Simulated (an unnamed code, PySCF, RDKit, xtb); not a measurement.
# Which structure has the formula C3FO−?, part 2 of 2

Only the formula C3FO− is given (charge -1). Aim: find the structure of lowest free energy at 200 K, then its properties.

xtb, the unnamed code and PySCF; isolated molecules.

## Step 12: Putting it together

Energies in kcal/mol from c053a; G adds the thermal terms to the CCSD(T)/def2-SVPD + MP2/def2-TZVPPD - MP2/def2-SVPD energy. The columns left of the relaxed level are at the tight-binding geometries.

| label | SMILES | spin | r2SCAN-D4/def2-SVPD | BLYP-D3(BJ)/def2-SVPD | HF/def2-SVPD | MP2/def2-SVPD | CCSD(T)/def2-SVPD + MP2/def2-TZVPPD - MP2/def2-SVPD | G | share at equilibrium | T1 |
| --- | --- | --- | --- | --- | --- | --- | --- | --- | --- | --- |
| c053a | [C-]#CC(=O)F | singlet | 0.0 | 0.0 | 0.0 | 0.0 | 0.0 | 0.0 | 100.0 % | 0.021 |
| c129 | [O][C][C][C][F] ‡ | singlet | 21.8 | 17.8 | 27.5 | 26.2 | 24.0 | 23.3 | < 0.1 % | 0.023 |
| c129t | [O][C][C][C][F] ‡ | triplet | 48.9 | 44.2 | 35.0 | 64.9 | 56.5 | 54.6 | < 0.1 % | 0.035 |

‡ marks the bonded skeleton alone, with all bonds drawn single: no Lewis structure was assigned that passes a check against the bond lengths.

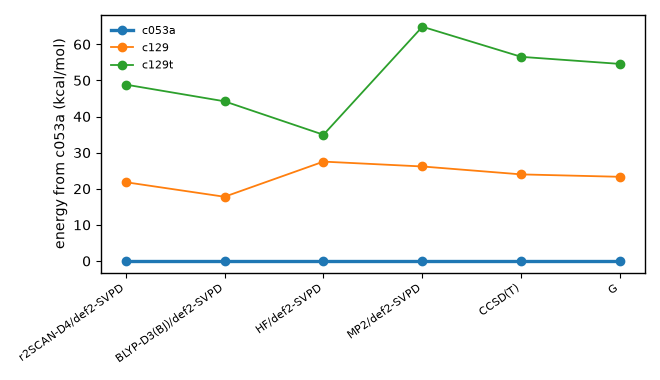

The finalists at each level, measured from c053a.

Lowest found: c053a, `[C-]#CC(=O)F`, a singlet of point group Cs. Bond lengths: C1–C2 1.266 Å, C2–C3 1.399 Å, C3–F4 1.462 Å, C3–O5 1.217 Å. Angles: C1–C2–C3 178.5°, C2–C3–F4 111.6°, C2–C3–O5 133.6°, F4–C3–O5 114.8°.

```xyz
5

C    -0.3578    0.8948    3.7589
C    -0.0116    1.8038    2.9490
C     0.3445    2.8310    2.0684
F     1.4489    2.4330    1.1967
O    -0.0695    3.9613    1.8860
```

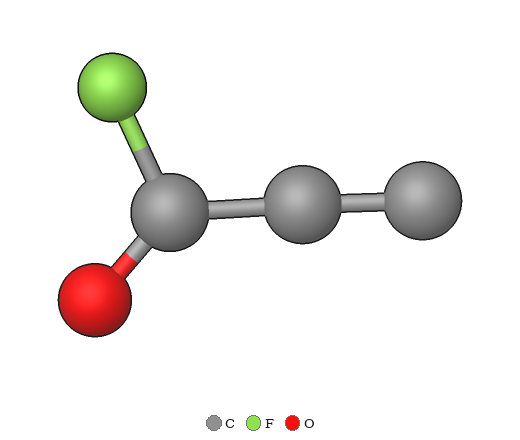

The lowest structure found, seen from a chosen angle (carbon grey, fluorine green, oxygen red).

## Step 13: Density, orbitals and dipole (PBE0/def2-TZVPD)

Input file input.yaml:

```yaml
crystal:
  periodic: [false, false, false]
  atoms:
    - {symbol: C, position_ang: [-0.357785, 0.894753, 3.758925]}
    - {symbol: C, position_ang: [-0.011551, 1.803844, 2.949010]}
    - {symbol: C, position_ang: [0.344475, 2.831012, 2.068381]}
    - {symbol: F, position_ang: [1.448856, 2.433035, 1.196685]}
    - {symbol: O, position_ang: [-0.069509, 3.961271, 1.886022]}
basis:
  gaussian: {orbitals: def2-TZVPD}
hamiltonian: {xc: {name: PBE0}}
output: {forces: true, orbitals: {seedname: orbitals}}
total_charge: -1
```

Started as:

```bash
dft run input.yaml --threads 2 --pin off --max-ram 4350MiB --events-out events.jsonl --progress --plain --runs-dir runs
```

The program printed (excerpt; [...] marks lines left out):

```text
Warning: RAYON_NUM_THREADS=2 ignored (pool sized by the plan → 2); use --threads N
Functional definition: PBE0
  name "PBE0"
[...]
903 factors; their error is unknown
[...]
mean field -7868.04961918 eV, -289.1454903494 hartree, gradient 5.7e-5 eV, S^2 0.000000; 0 other end points of the search recorded, 0 dependent functions left out
[...]
reference -7868.04965789 eV, -289.1454917717 hartree; 18, 18 occupied and 173, 173 virtual orbitals, 903 factors
Total energy: -7868.04965789 eV, -289.1454917717 hartree
Atom 0 at    -0.357785     0.894753     3.758925 Å, force     0.437565     1.137602    -1.017752 eV/Å
Atom 1 at    -0.011551     1.803844     2.949010 Å, force    -0.248650    -0.688612     0.600369 eV/Å
Atom 2 at     0.344475     2.831012     2.068381 Å, force     0.201578     0.972366    -0.701464 eV/Å
Atom 3 at     1.448856     2.433035     1.196685 Å, force    -1.074768     0.378445     0.852922 eV/Å
Atom 4 at    -0.069509     3.961271     1.886022 Å, force     0.684275    -1.799801     0.265926 eV/Å
Dipole moment:     0.356351     0.593548    -0.655971 e Å
```

It took 3.6 s on 2 threads of Arm Neoverse V1, shared host.

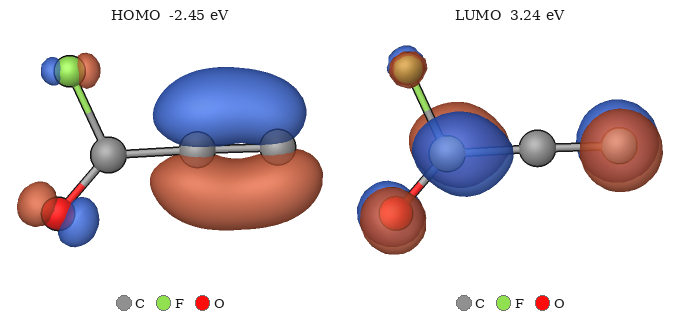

Frontier orbitals of this run, surfaces at ±0.2 Å^-3/2.

## Step 14: Frequencies after a tight-binding relaxation (GFN2-xTB)

Input file start.xyz:

```xyz
5
c053a
C     -0.357785     0.894753     3.758925
C     -0.011551     1.803844     2.949010
C      0.344475     2.831012     2.068381
F      1.448856     2.433035     1.196685
O     -0.069509     3.961271     1.886022
```

Started as:

```bash
xtb start.xyz --gfn 2 --ohess tight --chrg -1
```

The program printed (excerpt; [...] marks lines left out):

```text
* xtb version 6.7.1
[...]
          :  # basis functions                  20          :
[...]
          :  # electrons                        26          :
[...]
          :  Hamiltonian                  GFN2-xTB          :
[...]
          :  net charge                         -1          :
          :  unpaired electrons                  0          :
[...]
   *** convergence criteria satisfied after 12 iterations ***
[...]
   *** GEOMETRY OPTIMIZATION CONVERGED AFTER 9 ITERATIONS ***
[...]
   *** convergence criteria satisfied after 3 iterations ***
[...]
         ::                     SUMMARY                     ::
         :::::::::::::::::::::::::::::::::::::::::::::::::::::
         :: total energy             -15.315494406706 Eh    ::
         :: gradient norm              0.000049515962 Eh/a0 ::
         :: HOMO-LUMO gap              2.627374731806 eV    ::
         ::.................................................::
         :: SCC energy               -15.477569198165 Eh    ::
         :: -> isotropic ES            0.155989152209 Eh    ::
         :: -> anisotropic ES          0.000485679248 Eh    ::
         :: -> anisotropic XC          0.002951749246 Eh    ::
         :: -> dispersion             -0.002716560761 Eh    ::
         :: repulsion energy           0.162074791458 Eh    ::
         :: add. restraining           0.000000000000 Eh    ::
         :: total charge              -1.000000000000 e     ::
         :::::::::::::::::::::::::::::::::::::::::::::::::::::
[...]
        13        2.0000           -0.1632963              -4.4435 (HOMO)
        14                         -0.0667418              -1.8161 (LUMO)
[...]
     #   Z          covCN         q      C6AA      α(0)
     1   6          0.981    -0.345    48.513    11.699
     2   6          1.963    -0.150    35.318     9.597
     3   6          2.608     0.345    21.151     7.521
     4   9          0.773    -0.378    13.248     4.299
     5   8          0.857    -0.472    23.181     6.455
[...]
          | TOTAL ENERGY              -15.315494406724 Eh   |
          | TOTAL ENTHALPY            -15.292771492488 Eh   |
          | TOTAL FREE ENERGY         -15.326200558616 Eh   |
          | GRADIENT NORM               0.000049330076 Eh/α |
[...]
```

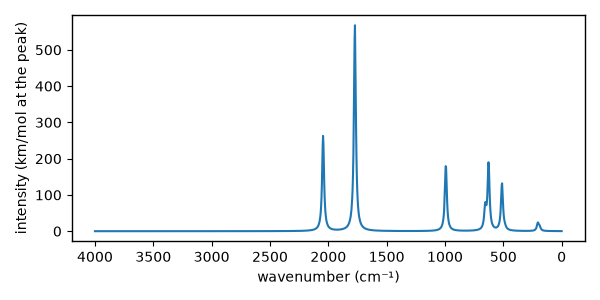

Harmonic infrared spectrum, unscaled, lines broadened by 10 cm⁻¹.

## Step 15: Electronic excitations (TD-B3LYP/def2-SVPD)

An in-house driver calls PySCF's response routines at TD-B3LYP/def2-SVPD; it has no typed input.

The program printed:

```text
coarse grid: 5432 points
cycle   1  E = -288.9082041028  dE =  5.712e-01  |g| = 9.373e-01  |ddm| = 4.276e+00
cycle   2  E = -288.3746644595  dE =  5.335e-01  |g| = 1.923e+00  |ddm| = 4.572e+00
cycle   3  E = -289.0690607522  dE = -6.944e-01  |g| = 3.027e-01  |ddm| = 2.492e+00
cycle   4  E = -289.0877391366  dE = -1.868e-02  |g| = 9.686e-02  |ddm| = 6.857e-01
cycle   5  E = -289.0890217329  dE = -1.283e-03  |g| = 4.183e-02  |ddm| = 1.050e-01
cycle   6  E = -289.0893649063  dE = -3.432e-04  |g| = 1.737e-02  |ddm| = 5.828e-02
cycle   7  E = -289.0894423556  dE = -7.745e-05  |g| = 4.866e-03  |ddm| = 4.159e-02
cycle   8  E = -289.0894481498  dE = -5.794e-06  |g| = 1.493e-03  |ddm| = 1.262e-02
final grid: 56440 points
cycle   9  E = -289.1440218680  dE = -8.521e-06  |g| = 6.265e-03  |ddm| = 4.712e-02
cycle  10  E = -289.1439961150  dE =  2.575e-05  |g| = 1.256e-02  |ddm| = 2.687e-02
cycle  11  E = -289.1440288754  dE = -3.276e-05  |g| = 1.882e-03  |ddm| = 1.919e-02
cycle  12  E = -289.1440296918  dE = -8.164e-07  |g| = 2.147e-04  |ddm| = 2.041e-03
cycle  13  E = -289.1440296949  dE = -3.120e-09  |g| = 1.677e-04  |ddm| = 5.901e-04
cycle  14  E = -289.1440297017  dE = -6.797e-09  |g| = 3.663e-05  |ddm| = 2.796e-04
cycle  15  E = -289.1440297020  dE = -2.316e-10  |g| = 1.467e-05  |ddm| = 5.921e-05
converged SCF energy = -289.1440297020

Static polarisability (au): isotropic 51.192, principal 33.475 43.299 76.800

Singlet excitations
state   eV       nm        f      main configurations
  1   3.7068    334.5   0.00009   H->L 0.98
  2   4.3209    286.9   0.01349   H-1->L 0.98
  3   5.0299    246.5   0.11414   H-2->L 0.77, H->L+2 0.17
  4   5.7756    214.7   0.00086   H-3->L 0.98
  5   5.9827    207.2   0.02692   H->L+1 0.94
  6   6.1810    200.6   0.00590   H-2->L+1 0.76, H-2->L+2 0.22
  7   6.2181    199.4   0.00006   H-1->L+1 0.96
  8   6.5092    190.5   0.00532   H-2->L+2 0.73, H-2->L+1 0.23

Triplet excitations (Tamm-Dancoff, eV): 3.3230 3.4216 3.4465
```

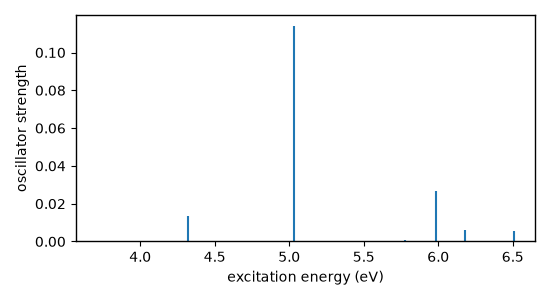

Vertical excitations as sticks.

The roots found:

| excited state | energy (eV) | strength |
| --- | --- | --- |
| 1 | 3.707 | 0.0001 |
| 2 | 4.321 | 0.0135 |
| 3 | 5.030 | 0.1141 |
| 4 | 5.776 | 0.0009 |
| 5 | 5.983 | 0.0269 |
| 6 | 6.181 | 0.0059 |
| 7 | 6.218 | 0.0001 |
| 8 | 6.509 | 0.0053 |

## Step 16: NMR shieldings (GIAO PBE0/pcSseg-1)

An in-house driver calls PySCF's response routines at GIAO PBE0/pcSseg-1; it has no typed input.

The program printed:

```text
coarse grid: 5432 points
cycle   1  E = -288.7808911996  dE =  5.974e-01  |g| = 9.314e-01  |ddm| = 2.342e+00
cycle   2  E = -288.3970532877  dE =  3.838e-01  |g| = 1.736e+00  |ddm| = 2.543e+00
cycle   3  E = -288.9346742883  dE = -5.376e-01  |g| = 2.627e-01  |ddm| = 1.528e+00
cycle   4  E = -288.9477322711  dE = -1.306e-02  |g| = 8.363e-02  |ddm| = 2.603e-01
cycle   5  E = -288.9488284851  dE = -1.096e-03  |g| = 2.331e-02  |ddm| = 7.236e-02
cycle   6  E = -288.9489305769  dE = -1.021e-04  |g| = 8.277e-03  |ddm| = 2.625e-02
cycle   7  E = -288.9489426876  dE = -1.211e-05  |g| = 2.624e-03  |ddm| = 7.368e-03
cycle   8  E = -288.9489438596  dE = -1.172e-06  |g| = 1.592e-03  |ddm| = 4.564e-03
final grid: 56440 points
cycle   9  E = -288.9971886649  dE =  3.282e-06  |g| = 1.193e-02  |ddm| = 1.936e-02
cycle  10  E = -288.9970831277  dE =  1.055e-04  |g| = 2.513e-02  |ddm| = 3.334e-02
cycle  11  E = -288.9972171382  dE = -1.340e-04  |g| = 2.254e-03  |ddm| = 2.225e-02
cycle  12  E = -288.9972181465  dE = -1.008e-06  |g| = 3.299e-04  |ddm| = 1.687e-03
cycle  13  E = -288.9972181493  dE = -2.824e-09  |g| = 2.771e-04  |ddm| = 6.049e-04
cycle  14  E = -288.9972181686  dE = -1.929e-08  |g| = 5.167e-05  |ddm| = 3.417e-04
cycle  15  E = -288.9972181691  dE = -5.235e-10  |g| = 8.571e-06  |ddm| = 6.537e-05
converged SCF energy = -288.9972181691

GIAO shielding tensors (ppm)
atom      isotropic    diamagn.    paramagn.     s11        s22        s33       span
  0 C      -66.718     274.985    -341.703   -257.674   -116.385    173.905    431.579
  1 C       80.173     257.684    -177.511    -26.601     -8.894    276.014    302.615
  2 C       41.662     244.785    -203.123    -59.338     42.077    142.246    201.584
  3 F      103.441     485.121    -381.681   -140.507     92.947    357.882    498.389
  4 O      -45.217     400.087    -445.304   -263.956    -85.416    213.720    477.675
```

Isotropic shieldings, averaged over atoms that the bond graph makes equivalent (absolute, not shifts):

| atoms | shielding (ppm) |
| --- | --- |
| C1 | -66.7 |
| C2 | 80.2 |
| C3 | 41.7 |
| F4 | 103.4 |
| O5 | -45.2 |

## Step 17: One electron fewer at the same geometry (PBE0/def2-TZVPD)

input.yaml: that of step 13 with these lines changed.

```diff
@@ -11,3 +11,2 @@
 hamiltonian: {xc: {name: PBE0}}
-output: {forces: true, orbitals: {seedname: orbitals}}
-total_charge: -1
+magnetization: {spin_polarized: true, initial_magnetization: 1}
```

Started as:

```bash
dft run input.yaml --threads 2 --pin off --max-ram 4350MiB --events-out events.jsonl --progress --plain --runs-dir runs
```

The program printed:

```text
Warning: RAYON_NUM_THREADS=2 ignored (pool sized by the plan → 2); use --threads N
[... 2 set-up lines as earlier in the session ...]
  parameter a = 0.25
  parameter kappa = 0.804
  parameter beta = 0.06672455060314922
  exchange = (1 - a)*pbe_x(kappa = kappa, mu = beta*pi^2/3) + a*exact_x
  correlation = pbe_c(beta = beta)
903 factors; their error is unknown
mean field evaluation 1: about -7858.4810 eV, gradient 3.7e1 eV
mean field evaluation 2: about -7826.1993 eV, gradient 8.8e1 eV
mean field evaluation 4: about -7863.1387 eV, gradient 7.0e0 eV
mean field evaluation 8: about -7863.4043 eV, gradient 5.5e-1 eV
mean field evaluation 16: about -7863.4446 eV, gradient 4.4e-2 eV
mean field evaluation 32: about -7863.4453 eV, gradient 4.3e-5 eV
mean field evaluation 64: about -7862.6827 eV, gradient 9.3e0 eV
mean field -7863.44532608 eV, -288.9762856989 hartree, gradient 1.5e-5 eV, S^2 0.826685; 4 other end points of the search recorded, 0 dependent functions left out
reference -7863.44536448 eV, -288.9762871099 hartree; 18, 17 occupied and 173, 174 virtual orbitals, 903 factors
Total energy: -7863.44536448 eV, -288.9762871099 hartree
```

Wall time 47 s (2 threads of Arm Neoverse V1, shared host); peak memory 0.59 GiB.

Difference from the parent: 4.60 eV.

## Step 18: The triplet at the same geometry (PBE0/def2-TZVPD)

input.yaml: that of step 17 with these lines changed.

```diff
@@ -9,4 +9,9 @@
 basis:
-  gaussian: {orbitals: def2-TZVPD}
-hamiltonian: {xc: {name: PBE0}}
-magnetization: {spin_polarized: true, initial_magnetization: 1}
+  gaussian:
+    orbitals: def2-TZVPD
+total_charge: -1
+magnetization:
+  spin_polarized: true
+  initial_magnetization: 2
+hamiltonian:
+  xc: {name: PBE0}
```

Started as:

```bash
dft run input.yaml --threads 2 --pin off --max-ram 4350MiB --events-out events.jsonl --progress --plain --runs-dir runs
```

The program printed (excerpt; [...] marks lines left out):

```text
Warning: RAYON_NUM_THREADS=2 ignored (pool sized by the plan → 2); use --threads N
[... 2 set-up lines as earlier in the session ...]
[...]
903 factors; their error is unknown
[...]
mean field -7864.61564596 eV, -289.0192941609 hartree, gradient 8.6e-6 eV, S^2 2.046834; 4 other end points of the search recorded, 0 dependent functions left out
reference -7864.61568311 eV, -289.0192955264 hartree; 19, 17 occupied and 172, 174 virtual orbitals, 903 factors
Total energy: -7864.61568311 eV, -289.0192955264 hartree
```

Wall time 2.5 min (2 threads of Arm Neoverse V1, shared host); peak memory 0.6 GiB.

It lies 3.43 eV above the singlet.

## Step 19: Stability of the closed-shell solution (PBE0/def2-SVP)

Input file input.py:

```python
from pyscf import gto, dft

molecule = gto.M(
    atom=[
    ('C', (-0.357785, 0.894753, 3.758925)),
    ('C', (-0.011551, 1.803844, 2.949010)),
    ('C', (0.344475, 2.831012, 2.068381)),
    ('F', (1.448856, 2.433035, 1.196685)),
    ('O', (-0.069509, 3.961271, 1.886022)),
],
    max_memory=3100,
    charge=-1,
    basis='def2-svp',
    spin=0,
    verbose=3,
)

ks = dft.RKS(molecule)
ks.xc = 'pbe0'
ks = ks.density_fit(auxbasis='def2-universal-jkfit')
ks.max_cycle = 100
ks.grids.level = 3
ks.kernel()
if not ks.converged:
    ks = ks.newton().run(ks.mo_coeff, ks.mo_occ)

etot = ks.e_tot
print('E(%s) = %.9f' % ('PBE0', etot))
mo_i, mo_e, stable_i, stable_e = ks.stability(internal=True, external=True, return_status=True)
print('stable: internal', stable_i, 'external', stable_e)
```

Started as:

```bash
OMP_NUM_THREADS=2 python input.py
```

The program printed:

```text
converged SCF energy = -288.794837540679
E(PBE0) = -288.794837541
<class 'pyscf.df.df_jk.DFRKS'> wavefunction is stable in the internal stability analysis
<class 'pyscf.df.df_jk.DFRKS'> wavefunction is stable in the real -> complex stability analysis
<class 'pyscf.df.df_jk.DFRKS'> wavefunction is stable in the RHF/RKS -> UHF/UKS stability analysis
stable: internal True external True
```

## Step 20: Summary of results

What follows sums up all 2 parts.

| quantity | value |
| --- | --- |
| lowest structure found | [C-]#CC(=O)F, singlet, Cs |
| next finalist | [O][C][C][C][F] ‡, singlet, 23.3 kcal/mol higher in G |
| share at equilibrium, among the finalists | 100.0 % |
| funnel | 10 starts, 7 minima at GFN2-xTB, 7 screening runs, 3 relaxed, 3 ranked |
| harmonic wavenumbers, lowest and highest (BLYP-D3(BJ)/def2-SVPD) | 188 and 2032 cm⁻¹ |
| rotational constants, same geometry | 0.374, 0.1437, 0.1038 cm⁻¹ |
| HOMO energy (PBE0/def2-TZVPD) | -2.45 eV |
| LUMO energy (PBE0/def2-TZVPD) | 3.24 eV |
| HOMO–LUMO gap (to an unbound level, set by the basis) (PBE0/def2-TZVPD) | 5.69 eV |
| lowest excitation (TD-B3LYP/def2-SVPD) | 3.71 eV (f = 0.000) |
| strongest of the states computed, same level | 5.03 eV (f = 0.114) |
| lowest triplet excitation, same level, Tamm-Dancoff | 3.32 eV |
| vertical detachment energy | 4.60 eV |
| vertical triplet less singlet | +3.43 eV |

What this shows: The search ends on `[C-]#CC(=O)F`. The margin of 23.3 kcal/mol over the next finalist is beyond the usual error of the last level; it says nothing of structures that weren't ranked. r2SCAN-D4/def2-SVPD, BLYP-D3(BJ)/def2-SVPD, HF/def2-SVPD and MP2/def2-SVPD already put its bonding pattern lowest among the structures in one piece. A large T1 diagnostic among the finalists warns that one reference determinant may not suffice. It concerns: the winner; the finalist [O][C][C][C][F] ‡ (singlet). In an anion, excitations above the detachment energy lie in the continuum and hang on the basis, so they needn't be bound states. Lowest found is not proven lowest: the search is finite, and each finalist counts with one conformer.

‡ marks the bonded skeleton alone, with all bonds drawn single: no Lewis structure was assigned that passes a check against the bond lengths.
